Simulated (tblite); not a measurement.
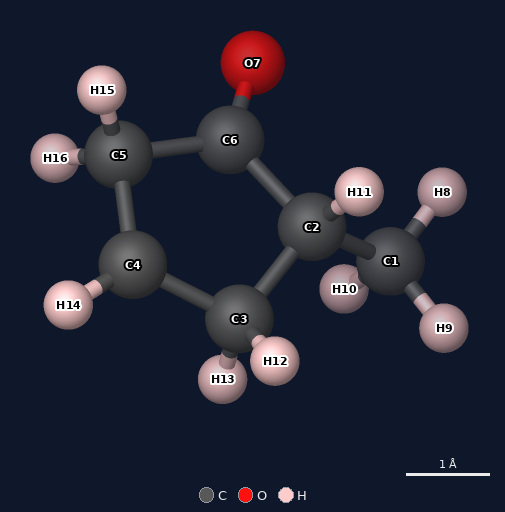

C₆H₉O (multiplicity 2), before the relaxation. Style: ball-and-stick. Shown from a free direction.

Theory: GFN2-xTB geometry optimisation, gas phase in tblite.

```xyz
16

C     1.9862   -0.0149   -0.3547
C     0.6045   -0.4713    0.0995
C    -0.4076   -0.5229   -1.0149
C    -1.7075   -0.1463   -0.3755
C    -1.5232    0.5945    0.9176
C    -0.0360    0.4681    1.1009
O     0.5819    1.0350    2.0014
H     2.6928    0.0005    0.4852
H     2.3773   -0.6793   -1.1281
H     1.9355    1.0044   -0.7537
H     0.6792   -1.4614    0.5872
H    -0.4704   -1.5180   -1.4678
H    -0.1968    0.2070   -1.7983
H    -2.6629   -0.2577   -0.8563
H    -2.0573    0.1244    1.7352
H    -1.8034    1.6469    0.8109
```

**What does the optimiser find from here?**

The energy falls by 3.49 kcal/mol in 49 geometry steps. The atom that moves furthest after the best rigid fit is H8 (0.17 Å). By element the largest moves are H 0.17 Å, O 0.07 Å, C 0.06 Å. Some distances before and after: C6–O7 1.230 → 1.201 Å, C2–C3 1.506 → 1.534 Å, C3–C4 1.497 → 1.481 Å, C5–H15 1.084 → 1.099 Å. Bond angles that change, for instance: H15–C5–H16 111.4° → 105.4°, C4–C5–C6 100.7° → 105.0°, C2–C6–C5 112.9° → 108.7°.

The structure at the end:

```xyz
16

C     1.9794    0.0119   -0.3567
C     0.6007   -0.4604    0.0888
C    -0.4475   -0.5434   -1.0275
C    -1.7138   -0.0938   -0.4057
C    -1.4936    0.5686    0.8938
C    -0.0044    0.4506    1.1476
O     0.5999    0.9764    2.0431
H     2.6199    0.1470    0.5115
H     2.4382   -0.7146   -1.0234
H     1.9016    0.9648   -0.8765
H     0.7026   -1.4402    0.5711
H    -0.5275   -1.5484   -1.4536
H    -0.1598    0.1177   -1.8597
H    -2.6664   -0.1479   -0.8952
H    -2.0386    0.0971    1.7229
H    -1.7984    1.6235    0.9081
```

The end point in the same view:

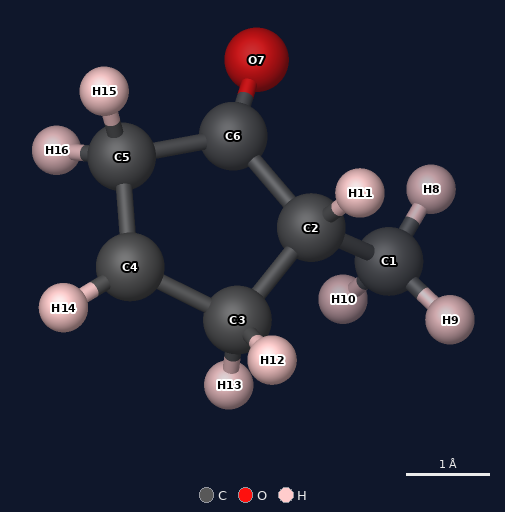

The GFN2-xTB geometry optimisation behind this (16 atoms in its input) took 0.37 s (wall time) on one thread of Intel Xeon Platinum 8259CL, with a peak memory of 0.18 GiB. The host was shared with other jobs.
